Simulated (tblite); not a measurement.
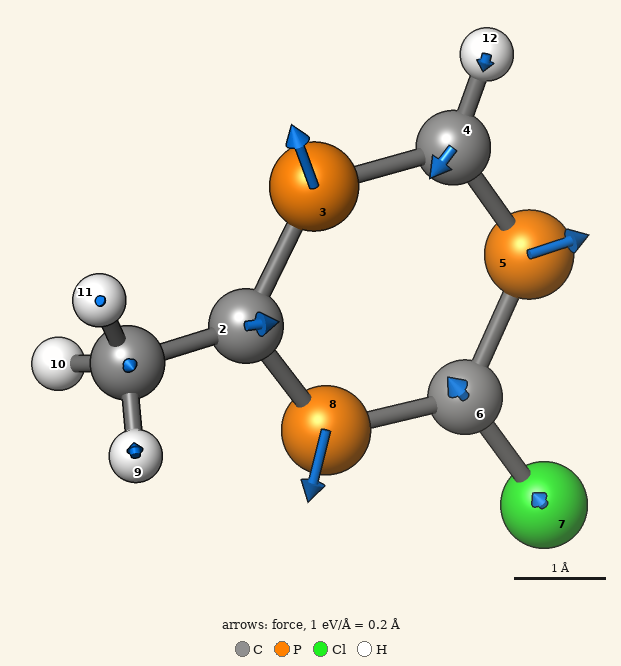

Starting geometry of C₄H₄ClP₃ with the computed forces as blue arrows. The picture is a ball-and-stick view, seen at a tilt.

These are results of GFN2-xTB geometry optimisation, gas phase (tblite), not measurements. 

Q: Is this structure relaxed? If not, where do the atoms go?

A: It isn't relaxed: the largest force vector, on P atoms, is 4.27 eV/Å. The final displacements follow the starting forces only in part (cosine between the two patterns 0.73). The largest moves after the best rigid fit, 0.19 Å, are those of C and Cl and H atoms. Largest moves by element: H 0.19 Å, Cl 0.19 Å, C 0.19 Å, P 0.18 Å. Near-neighbour distances that change, for instance: C–H 1.121 → 1.090 Å, C–P 1.716 → 1.743 Å, C–P 1.754 → 1.729 Å, C–Cl 1.765 → 1.750 Å. Among the angles between lasting bonds that change: C–P–C 123.2° → 105.3°, C–P–C 123.9° → 106.5°, P–C–P 115.1° → 132.4°. After 25 geometry steps the energy has fallen by 37.9 kcal/mol. The run took 0.19 s on 1 thread of Arm Neoverse V2, on a shared host.
